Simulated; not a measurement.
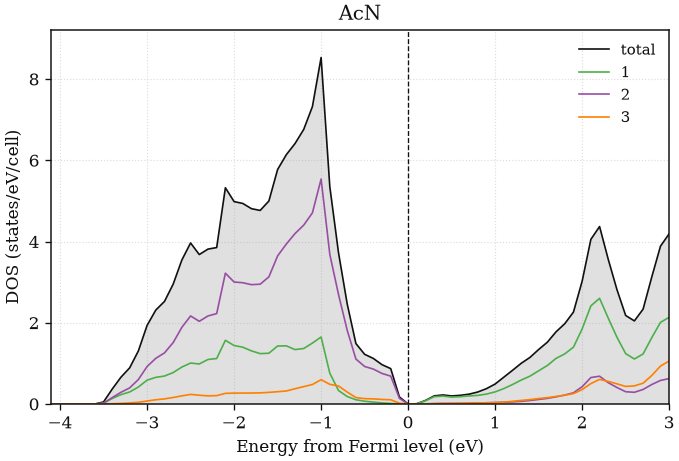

Density of states. Energies are counted from the Fermi level. The partial curves are projected on Löwdin-orthogonalised atomic shells.

The material is AcN, space group Cmcm, 4 atoms in the cell, CrB type.

Level of theory: DFT PBEsol, scalar-relativistic, plane waves, PAW, no spin polarisation, 10×10×8 k mesh, Gaussian smearing of 0.05 eV.

Question: The numbered curves are projections. Which is which? The candidates: Ac 5f, Ac 6d, N 2p.

Answer: 1 is Ac 6d; 2 is N 2p; 3 is Ac 5f.

Question: Is there a gap at the Fermi level, and how wide?

Answer: There is a gap; over the k points computed it is 0.18 eV.

The structure was built from a prototype or by substitution, so it need not be a known phase. Spin-orbit coupling is left out, which matters for Ac.

The PBEsol single point behind this (4 atoms in its input) needed 47 s of wall time on 4 threads of Arm Neoverse V2, with a peak memory of 1.9 GiB. The host was shared with other jobs. The program was a development build.
